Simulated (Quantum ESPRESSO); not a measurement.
# Band structure of PtS₂

A single layer of PtS₂ with a hexagonal cell, 2.5 Å from its lowest to its highest nuclei, with a = 3.574 Å in the plane. The plot shows bands computed with PBE and spin–orbit coupling in Quantum ESPRESSO (a plane-wave cutoff of 1034 eV). Dots are the computed points. Zero is the top of the valence band.

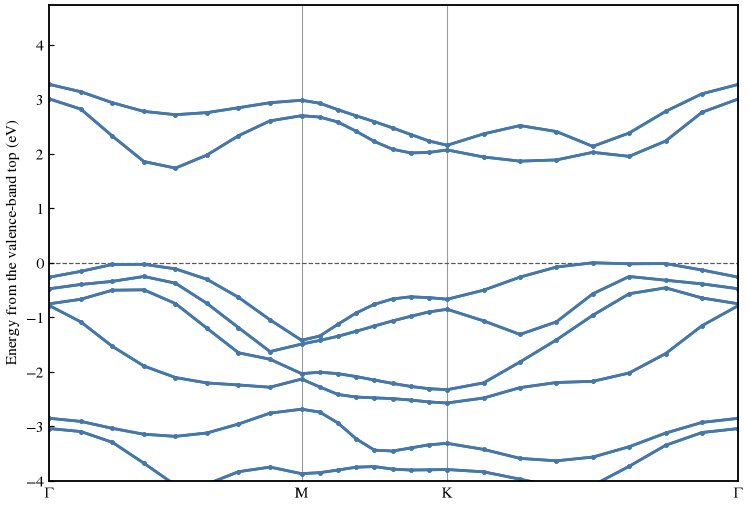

On the lines shown, the highest filled state is between K and Γ (about 50 % of the way from K), the lowest empty one between Γ and M (about 50 % of the way from Γ). That makes an indirect gap of 1.74 eV. Vertical transitions start at 1.85 eV, between Γ and M (about 50 % of the way from Γ). PBE as a rule gives too small a gap, so the measured one is probably larger.

| point | highest filled (eV) | lowest empty (eV) | difference (eV) |
| --- | --- | --- | --- |
| Γ | −0.27 | 3.01 | 3.27 |
| M | −1.42 | 2.70 | 4.12 |
| K | −0.67 | 2.07 | 2.74 |

Measured cost of this study's runs, whether or not they are used above (Quantum ESPRESSO's pw.x, PBE, spin-orbit, PtS2, 3 atoms, cutoff 76 Ry), all on 8 MPI ranks of Arm Neoverse V2, shared host:

| run | k-mesh | wall time |
| --- | --- | --- |
| SCF | 12×12×1 | 61 s |
| bands at fixed density | – | 29 s |

Each time is that of one step. Some steps read the files of earlier runs, which need not all be listed here.

[This study's Quantum ESPRESSO runs used version 7.5.]
